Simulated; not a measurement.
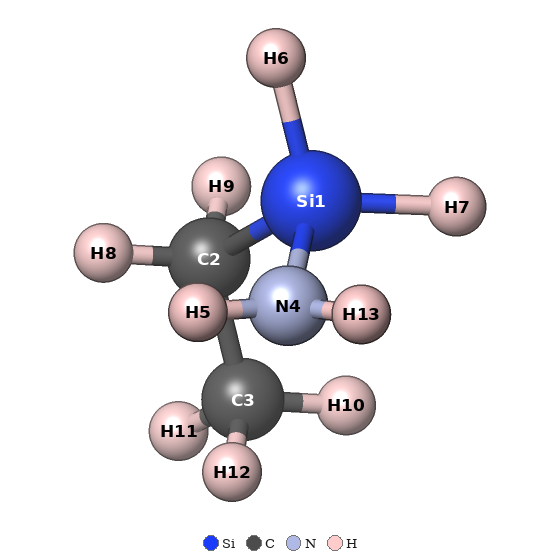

Numbered structure. Computed geometry: PBE0-D4/def2-TZVP optimisation.

List the bonds and their lengths.

```csv
bond,length (Å)
Si1–C2,1.870
Si1–N4,1.725
Si1–H6,1.497
Si1–H7,1.490
C2–C3,1.525
C2–H8,1.097
C2–H9,1.096
C3–H10,1.093
C3–H11,1.093
C3–H12,1.092
N4–H5,1.008
N4–H13,1.007
```

Run time: the PBE0-D4/def2-TZVP run behind this (13 atoms in its input) needed 33 s on 4 threads of Arm Neoverse V2. The host was shared, so the time is rough. The program was a development build.
